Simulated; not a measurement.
# Where in k electrons pass: Ir(111) / three layers of Zn(0001) / Ir(111)

Electrons pass Ir(111) / three layers of Zn(0001) / Ir(111) along the stacking direction (LDA). Each point is one wave vector in the plane, which is kept on the way through; one spin is counted, at 0.01 eV from the Fermi level. The mesh has 30 × 30 points. All parts share one lattice in the plane, so those that would have another are stretched or squeezed there. The atoms stand where they were built, without relaxation. Spin–orbit coupling is left out.

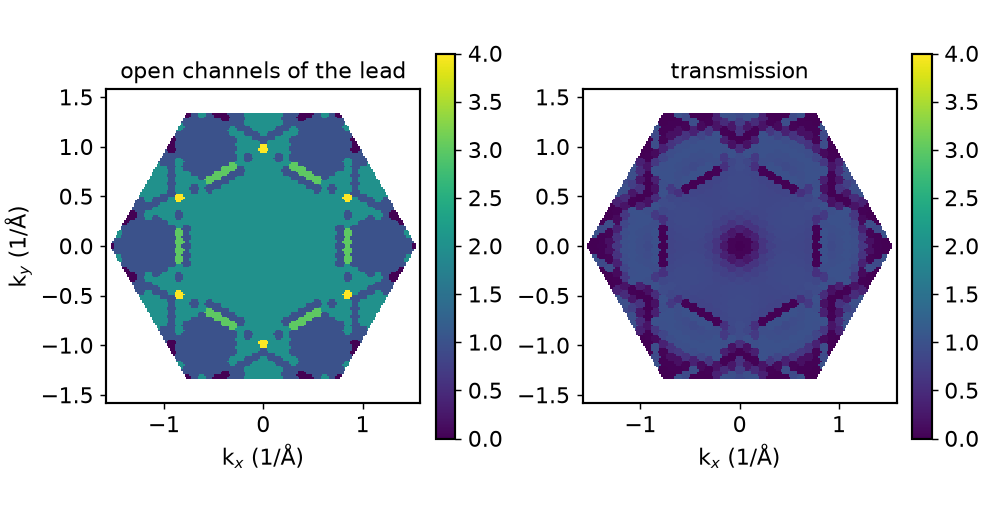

Averaged over the zone the lead offers 1.58 channels a cell and 0.65 passes, 41 %.

Unless a measurement is named, the values are calculated.

The run (SCF and transmission, LDA, Zn3Ir8, 11 atoms, k-mesh 16×16×1, cutoff 420 eV) took 1.9 min on 4 threads of Arm Neoverse V1, shared host.
